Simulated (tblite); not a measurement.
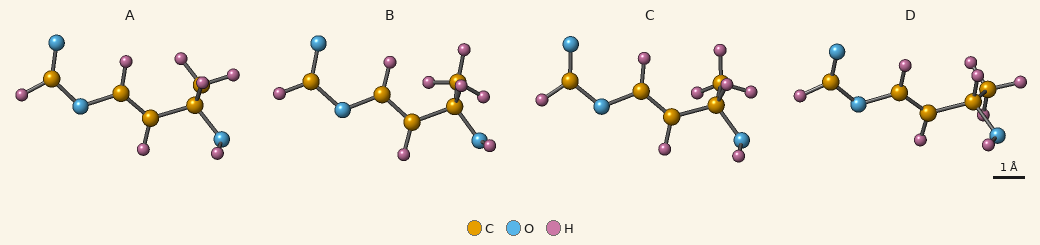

4 geometries from one relaxation of C₅H₈O₃, in shuffled order. The picture is a ball-and-stick view, seen at a tilt.

All numbers below come from GFN2-xTB geometry optimisation, gas phase (tblite 0.8.0). 

Question: Put them in the order of the run, from the start to the converged end.

Answer: B, C, A, D. They are steps 0, 46, 93, 152, at +80.8 kJ/mol, +9.73 kJ/mol, +2.21 kJ/mol relative to the last. An H atom moves most after the best rigid fit: 1.57 Å. Largest moves by element: H 1.57 Å, O 0.98 Å, C 0.47 Å. Among the contacts that change: C–O 1.262 → 1.194 Å, C–O 1.395 → 1.329 Å, C–O 1.374 → 1.415 Å, C–H 1.114 → 1.086 Å. Among the angles between lasting bonds that change: O–C–H 124.5° → 114.7°, O–C–H 118.0° → 108.3°, C–C–H 124.1° → 116.0°. Groups turn about C–C by about 55°, C–C by about 50°, C–O by about 35°. Over 152 geometry steps the energy falls by 80.8 kJ/mol.
